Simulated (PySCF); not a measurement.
# C₃H₈GeS: electronic excitations at several levels of theory, part 2 of 2

PySCF 2.14.0. Atoms count from 0. The steps go on from the part before.

## 9. Ultraviolet spectrum: LC-wPBE/def2-SVPD

The job: settings as JSON, then the geometry in Å.

```
{"job": {"kind": "uv", "xc": "LC-wPBE", "basis": "def2-SVPD", "ip": true}, "charge": 0, "multiplicity": 1}
C     -2.226431    -0.320690     0.526961
Ge    -0.708401     0.385573    -0.454226
C      0.979218    -0.302902     0.318935
C      2.255242     0.130206    -0.324496
S      0.927097    -1.295052     1.605638
H     -3.169920    -0.007791     0.057134
H     -2.202094     0.042080     1.563882
H     -2.174360    -1.417917     0.547135
H     -0.650712     1.929354    -0.396996
H     -0.743425    -0.026778    -1.943883
H      3.131796    -0.318182     0.164186
H      2.250493    -0.139021    -1.395329
H      2.338113     1.230891    -0.289622
```

Method: TDDFT LC-wPBE/def2-SVPD, vertical, gas phase, core orbitals frozen in the response.

Standard output:

```text
coarse grid: 49048 points
cycle   1  E = -2593.2948728333  dE = -2.573e-01  |g| = 5.823e-01  |ddm| = 4.279e+00
cycle   2  E = -2593.2928816558  dE =  1.991e-03  |g| = 6.559e-01  |ddm| = 1.407e+00
cycle   3  E = -2593.3781858296  dE = -8.530e-02  |g| = 5.646e-02  |ddm| = 7.939e-01
cycle   4  E = -2593.3791726352  dE = -9.868e-04  |g| = 4.303e-02  |ddm| = 1.502e-01
cycle   5  E = -2593.3796257361  dE = -4.531e-04  |g| = 6.679e-03  |ddm| = 8.641e-02
cycle   6  E = -2593.3796649090  dE = -3.917e-05  |g| = 3.547e-03  |ddm| = 2.871e-02
cycle   7  E = -2593.3796737425  dE = -8.833e-06  |g| = 1.281e-03  |ddm| = 1.522e-02
final grid: 101384 points
cycle   8  E = -2593.3797048406  dE = -7.307e-07  |g| = 8.014e-04  |ddm| = 4.860e-03
cycle   9  E = -2593.3797049379  dE = -9.726e-08  |g| = 1.020e-03  |ddm| = 2.029e-03
cycle  10  E = -2593.3797051922  dE = -2.543e-07  |g| = 1.705e-04  |ddm| = 1.157e-03
cycle  11  E = -2593.3797052298  dE = -3.764e-08  |g| = 6.633e-05  |ddm| = 9.465e-04
cycle  12  E = -2593.3797052316  dE = -1.717e-09  |g| = 1.056e-05  |ddm| = 1.899e-04
cycle  13  E = -2593.3797052316  dE = -3.729e-11  |g| = 3.461e-06  |ddm| = 2.394e-05
converged SCF energy = -2593.3797052316

Static polarisability (au): isotropic 87.520, principal 67.637 92.330 102.594

Singlet excitations
state   eV       nm        f      main configurations
  1   2.1734    570.5   0.00004   H->L 0.98
  2   5.6184    220.7   0.00003   H-3->L 0.79, H-2->L 0.15
  3   5.8074    213.5   0.24274   H-1->L 0.92
  4   6.5700    188.7   0.06008   H->L+1 0.60, H->L+4 0.15, H->L+3 0.10
  5   6.8026    182.3   0.04397   H->L+2 0.38, H->L+3 0.22, H->L+4 0.14
  6   6.8584    180.8   0.00011   H-2->L 0.64, H-5->L 0.19, H-3->L 0.08
  7   7.5865    163.4   0.06668   H->L+3 0.46, H->L+2 0.23, H->L+5 0.12
  8   7.6216    162.7   0.00085   H->L+6 0.86
  9   7.6575    161.9   0.03194   H-4->L 0.83
 10   7.7592    159.8   0.00568   H-5->L 0.49, H-2->L 0.19, H-7->L 0.17

Triplet excitations (Tamm-Dancoff, eV): 1.6394 3.0063 4.8995 6.1952
Vertical ionisation energy (delta-SCF) = 8.3805 eV
Vertical electron affinity (delta-SCF) = 0.6835 eV
```

It took 2 min on 1 thread of Arm Neoverse V1, shared host; peak memory 0.86 GiB.

In short: HOMO -8.92 eV, LUMO -0.11 eV; lowest singlet 2.17 eV.

## 10. Ultraviolet spectrum: PBE0/6-31G*

The job, as its differences from that of step 9:

```diff
@@ -1,2 +1,2 @@
-{"job": {"kind": "uv", "xc": "LC-wPBE", "basis": "def2-SVPD", "ip": true}, "charge": 0, "multiplicity": 1}
+{"job": {"kind": "uv", "xc": "PBE0", "basis": "6-31G*"}, "charge": 0, "multiplicity": 1}
 C     -2.226431    -0.320690     0.526961
```

With the program's defaults for keys left out, this is: TDDFT PBE0/6-31G*, vertical, gas phase, core orbitals frozen in the response.

Standard output:

```text
coarse grid: 49048 points
cycle   1  E = -2593.3921551818  dE = -3.344e-01  |g| = 5.155e-01  |ddm| = 3.307e+00
cycle   2  E = -2593.3364276201  dE =  5.573e-02  |g| = 6.961e-01  |ddm| = 1.112e+00
cycle   3  E = -2593.4385111231  dE = -1.021e-01  |g| = 1.755e-01  |ddm| = 8.019e-01
cycle   4  E = -2593.4472209313  dE = -8.710e-03  |g| = 2.906e-02  |ddm| = 2.063e-01
cycle   5  E = -2593.4474400464  dE = -2.191e-04  |g| = 7.085e-03  |ddm| = 3.955e-02
cycle   6  E = -2593.4474534880  dE = -1.344e-05  |g| = 1.525e-03  |ddm| = 8.862e-03
cycle   7  E = -2593.4474541289  dE = -6.409e-07  |g| = 3.192e-04  |ddm| = 1.972e-03
final grid: 101384 points
cycle   8  E = -2593.4474698913  dE =  1.854e-08  |g| = 4.650e-04  |ddm| = 1.234e-03
cycle   9  E = -2593.4474697241  dE =  1.673e-07  |g| = 8.909e-04  |ddm| = 1.465e-03
cycle  10  E = -2593.4474699497  dE = -2.256e-07  |g| = 1.214e-04  |ddm| = 1.008e-03
cycle  11  E = -2593.4474699535  dE = -3.778e-09  |g| = 1.055e-05  |ddm| = 1.301e-04
cycle  12  E = -2593.4474699535  dE = -2.501e-11  |g| = 2.163e-06  |ddm| = 1.297e-05
converged SCF energy = -2593.4474699535

Static polarisability (au): isotropic 74.117, principal 53.171 76.673 92.507

Singlet excitations
state   eV       nm        f      main configurations
  1   2.2490    551.3   0.00005   H->L 1.00
  2   5.3532    231.6   0.00000   H-3->L 0.53, H-2->L 0.46
  3   5.7283    216.4   0.00082   H-2->L 0.53, H-3->L 0.46
  4   5.7642    215.1   0.13038   H-1->L 0.74, H->L+1 0.17
  5   6.3598    194.9   0.15834   H->L+1 0.74, H-1->L 0.09
  6   6.3846    194.2   0.03557   H-4->L 0.77, H->L+2 0.15
  7   6.6358    186.8   0.01139   H->L+2 0.79, H-4->L 0.08
  8   7.2626    170.7   0.00766   H-5->L 0.88, H-7->L 0.10
  9   7.4823    165.7   0.00461   H->L+4 0.56, H->L+3 0.37
 10   7.7168    160.7   0.17011   H->L+3 0.60, H->L+4 0.35

Triplet excitations (Tamm-Dancoff, eV): 1.7116 3.2161 4.7311 5.5421
```

It took 14 s on 1 thread of Arm Neoverse V1, shared host; peak memory 0.6 GiB.

Key values: HOMO -6.08 eV, LUMO -2.07 eV; lowest singlet 2.25 eV.

## 11. TDDFT and polarisability: PBE0/def2-SVP

The job, as its differences from that of step 10:

```diff
@@ -1,2 +1,2 @@
-{"job": {"kind": "uv", "xc": "PBE0", "basis": "6-31G*"}, "charge": 0, "multiplicity": 1}
+{"job": {"kind": "uv", "xc": "PBE0", "basis": "def2-SVP"}, "charge": 0, "multiplicity": 1}
 C     -2.226431    -0.320690     0.526961
```

Level: TDDFT PBE0/def2-SVP, vertical, gas phase, core orbitals frozen in the response.

Standard output:

```text
coarse grid: 49048 points
cycle   1  E = -2593.2348440540  dE = -3.818e-01  |g| = 4.920e-01  |ddm| = 3.606e+00
cycle   2  E = -2593.1778258260  dE =  5.702e-02  |g| = 6.806e-01  |ddm| = 1.175e+00
cycle   3  E = -2593.2772922989  dE = -9.947e-02  |g| = 1.740e-01  |ddm| = 8.493e-01
cycle   4  E = -2593.2857458928  dE = -8.454e-03  |g| = 2.981e-02  |ddm| = 2.099e-01
cycle   5  E = -2593.2859770243  dE = -2.311e-04  |g| = 6.690e-03  |ddm| = 4.224e-02
cycle   6  E = -2593.2859894406  dE = -1.242e-05  |g| = 1.576e-03  |ddm| = 8.980e-03
cycle   7  E = -2593.2859901042  dE = -6.637e-07  |g| = 3.605e-04  |ddm| = 2.242e-03
final grid: 101384 points
cycle   8  E = -2593.2860026242  dE =  1.553e-08  |g| = 4.964e-04  |ddm| = 1.577e-03
cycle   9  E = -2593.2860024645  dE =  1.597e-07  |g| = 8.986e-04  |ddm| = 1.531e-03
cycle  10  E = -2593.2860026862  dE = -2.217e-07  |g| = 1.497e-04  |ddm| = 1.062e-03
cycle  11  E = -2593.2860026921  dE = -5.930e-09  |g| = 1.147e-05  |ddm| = 1.721e-04
cycle  12  E = -2593.2860026922  dE = -3.956e-11  |g| = 2.565e-06  |ddm| = 1.614e-05
converged SCF energy = -2593.2860026922

Static polarisability (au): isotropic 76.152, principal 56.017 80.550 91.890

Singlet excitations
state   eV       nm        f      main configurations
  1   2.2031    562.8   0.00010   H->L 1.00
  2   5.3764    230.6   0.00003   H-3->L 0.58, H-2->L 0.41
  3   5.7568    215.4   0.00147   H-2->L 0.58, H-3->L 0.40
  4   5.7668    215.0   0.12715   H-1->L 0.74, H->L+1 0.14
  5   6.3488    195.3   0.02374   H-4->L 0.86
  6   6.4462    192.3   0.07978   H->L+1 0.60, H->L+2 0.34
  7   6.6682    185.9   0.07742   H->L+2 0.57, H->L+1 0.22, H-1->L 0.12
  8   7.2816    170.3   0.00723   H-5->L 0.87, H-7->L 0.10
  9   7.2954    169.9   0.08402   H->L+3 0.94
 10   7.5814    163.5   0.08292   H->L+4 0.80, H->L+5 0.15

Triplet excitations (Tamm-Dancoff, eV): 1.6389 3.2041 4.7475 5.5829
```

It took 18 s on 1 thread of Arm Neoverse V1, shared host; peak memory 0.65 GiB.

This run: HOMO -6.07 eV, LUMO -2.10 eV; lowest singlet 2.20 eV.

## 12. TDDFT and polarisability: PBE0/def2-TZVP

The job, as its differences from that of step 11:

```diff
@@ -1,2 +1,2 @@
-{"job": {"kind": "uv", "xc": "PBE0", "basis": "def2-SVP"}, "charge": 0, "multiplicity": 1}
+{"job": {"kind": "uv", "xc": "PBE0", "basis": "def2-TZVP"}, "charge": 0, "multiplicity": 1}
 C     -2.226431    -0.320690     0.526961
```

With the program's defaults for keys left out, this is: TDDFT PBE0/def2-TZVP, vertical, gas phase, core orbitals frozen in the response.

Standard output:

```text
coarse grid: 49048 points
cycle   1  E = -2593.7415741378  dE = -3.400e-01  |g| = 7.299e-01  |ddm| = 2.695e+00
cycle   2  E = -2593.6802741273  dE =  6.130e-02  |g| = 9.333e-01  |ddm| = 1.064e+00
cycle   3  E = -2593.8020869706  dE = -1.218e-01  |g| = 1.874e-01  |ddm| = 7.106e-01
cycle   4  E = -2593.8110769868  dE = -8.990e-03  |g| = 5.289e-02  |ddm| = 1.643e-01
cycle   5  E = -2593.8118069697  dE = -7.300e-04  |g| = 7.999e-03  |ddm| = 4.640e-02
cycle   6  E = -2593.8118229569  dE = -1.599e-05  |g| = 2.449e-03  |ddm| = 8.843e-03
cycle   7  E = -2593.8118242236  dE = -1.267e-06  |g| = 5.635e-04  |ddm| = 2.018e-03
final grid: 101384 points
cycle   8  E = -2593.8118419276  dE = -2.512e-09  |g| = 6.931e-04  |ddm| = 2.759e-03
cycle   9  E = -2593.8118417869  dE =  1.407e-07  |g| = 1.039e-03  |ddm| = 1.245e-03
cycle  10  E = -2593.8118420329  dE = -2.460e-07  |g| = 2.243e-04  |ddm| = 8.075e-04
cycle  11  E = -2593.8118420470  dE = -1.409e-08  |g| = 2.860e-05  |ddm| = 1.716e-04
cycle  12  E = -2593.8118420471  dE = -1.342e-10  |g| = 4.068e-06  |ddm| = 2.089e-05
converged SCF energy = -2593.8118420471

Static polarisability (au): isotropic 87.110, principal 64.762 93.063 103.505

Singlet excitations
state   eV       nm        f      main configurations
  1   2.1855    567.3   0.00006   H->L 1.00
  2   5.2621    235.6   0.00001   H-3->L 0.56, H-2->L 0.43
  3   5.5810    222.2   0.11882   H-1->L 0.77, H->L+1 0.14
  4   5.6445    219.7   0.00115   H-2->L 0.56, H-3->L 0.42
  5   6.1414    201.9   0.02493   H->L+2 0.58, H->L+1 0.38
  6   6.2245    199.2   0.04800   H-4->L 0.60, H->L+1 0.21, H->L+2 0.14
  7   6.3181    196.2   0.08269   H-4->L 0.33, H->L+1 0.25, H->L+2 0.23
  8   6.7082    184.8   0.12736   H->L+3 0.90
  9   7.1663    173.0   0.00452   H-5->L 0.85, H-7->L 0.11
 10   7.2372    171.3   0.08906   H->L+4 0.86, H->L+6 0.09

Triplet excitations (Tamm-Dancoff, eV): 1.6454 3.1745 4.6413 5.4700
```

Run time: 42 s. Hardware: 1 thread of Arm Neoverse V1, shared host; peak memory 0.88 GiB.

Key values: HOMO -6.20 eV, LUMO -2.24 eV; lowest singlet 2.19 eV.

## 13. Comparing the runs: electronic excitations

Excitations and ground-state properties, with basis size and wall time:

```csv
run,lowest singlet (eV),brightest (eV),f,gap (eV),α (Å³),μ (D),functions,time
PBE/def2-SVPD,2.10,6.05,0.195,1.88,14.15,1.78,189,95 s
B3LYP/def2-SVPD,2.18,6.06,0.181,3.54,13.71,1.83,189,83 s
PBE0/def2-SVPD,2.20,6.32,0.116,3.94,13.54,1.89,189,90 s
BHandHLYP/def2-SVPD,2.31,5.73,0.204,6.05,13.17,1.97,189,91 s
CAM-B3LYP/def2-SVPD,2.19,5.69,0.190,6.40,13.40,1.90,189,1.9 min
wB97X-D/def2-SVPD,2.18,5.74,0.207,7.52,13.33,1.98,189,93 s
LC-wPBE/def2-SVPD,2.17,5.81,0.243,8.80,12.97,1.97,189,2 min
PBE0/6-31G*,2.25,7.72,0.170,4.01,10.98,1.93,108,14 s
PBE0/def2-SVP,2.20,5.77,0.127,3.98,11.28,1.63,132,18 s
PBE0/def2-TZVP,2.19,6.71,0.127,3.96,12.91,1.75,226,42 s
```

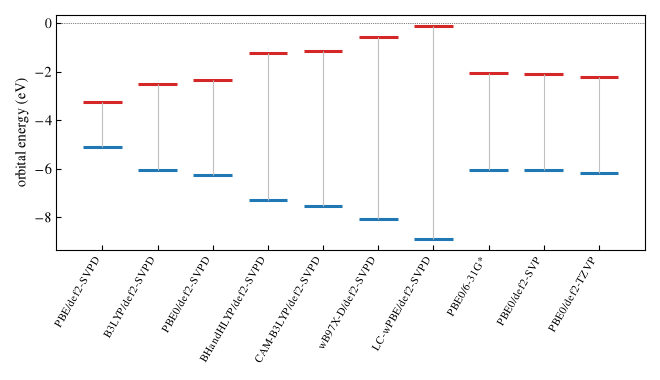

HOMO (blue) and LUMO (red) run by run.

## 14. Outcome

What follows sums up all 2 parts.

| quantity | value |
| --- | --- |
| rotational constants (main isotopes) | 3.65, 1.76, 1.23 GHz |
| lowest singlet (PBE/def2-SVPD) | 2.10 eV (590 nm), f = 0.000 |
| brightest single state of those computed | state 9, 6.05 eV, f = 0.195 |
| lowest triplet | 1.60 eV |
| vertical ionisation energy (ΔSCF) | 8.14 eV |
| vertical electron affinity (ΔSCF) | 0.52 eV |
| range of the lowest singlet | 2.10 to 2.31 eV |

Single values in the summary come from the first sound run of each kind (PBE/def2-SVPD), which need not be the best level. The start of the PBE0/def2-SVP relaxation was shaken at random by about 0.01 Å, so part of the energy gained, and of the first lengths quoted, undoes that. Over 5 steps the energy fell by 0.158 eV; of the close pairs, Ge1–H9 changed most, 1.495 to 1.546 Å. The first singlet state (HOMO→LUMO 1.00) lies at 2.10 eV and is dark; of the 10 states computed, the strongest absorption comes from state 9 at 6.05 eV. The lowest triplet lies 0.50 eV below the lowest singlet (triplets in Tamm-Dancoff, singlets in full TDDFT). The brightest state lies above −ε(HOMO) (5.12 eV), where this functional's continuum begins, so it hangs on the basis. ΔSCF puts the ionisation energy at 8.14 eV, 3.03 eV above −ε(HOMO). The lowest singlet runs from 2.10 eV (PBE/def2-SVPD) to 2.31 eV (BHandHLYP/def2-SVPD), while the orbital gap spans 1.88 to 8.80 eV. The lowest state need not be the same one in every run. The runs solved for a few states only, so the brightest column depends on that window.
